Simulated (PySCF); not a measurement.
C3H6S, SMILES `CC(C)=S`.

Level of theory: HF/def2-SVPD (PySCF), at a geometry from GFN2-xTB. No frequency check shows the geometry to be a minimum. GFN2-xTB bond lengths at metals and heavier atoms can be off by up to 0.1 Å and shapes distorted, which carries into these values.

Coordinates in Å:

```
C1       1.0484    1.2670    0.0003
C2       0.2659   -0.0000    0.0004
C3       1.0483   -1.2671   -0.0005
S4      -1.3579    0.0000   -0.0000
H5       1.6934    1.3087    0.8788
H6       1.6932    1.3094   -0.8781
H7       0.3887    2.1304   -0.0018
H8       1.6932   -1.3088   -0.8790
H9       1.6933   -1.3092    0.8779
H10      0.3885   -2.1304    0.0017
```

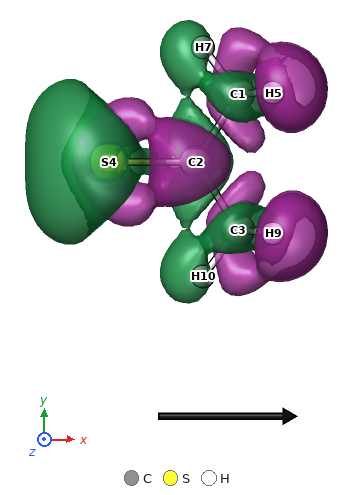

Change of the electron density in a uniform field of 0.26 V/Å along +x (arrow), surfaces at ±0.0015 e/Å³ (green: gain, purple: loss).

### What dipole is induced, and what polarisability does it imply?

The induced dipole is 0.94 D (along the field); α along this axis, from the fields in both directions, is 74 bohr³ (10.9 Å³).

### Which atoms gain and lose the most charge?

Electrons gather most on S4 (Hirshfeld charge changes by −0.045 e) and leave C2 most (+0.012 e); 0.086 electrons are displaced in all.

Run time: 3.8 s on 1 thread of Arm Neoverse V2, with other jobs on the host, peak memory 0.37 GiB.
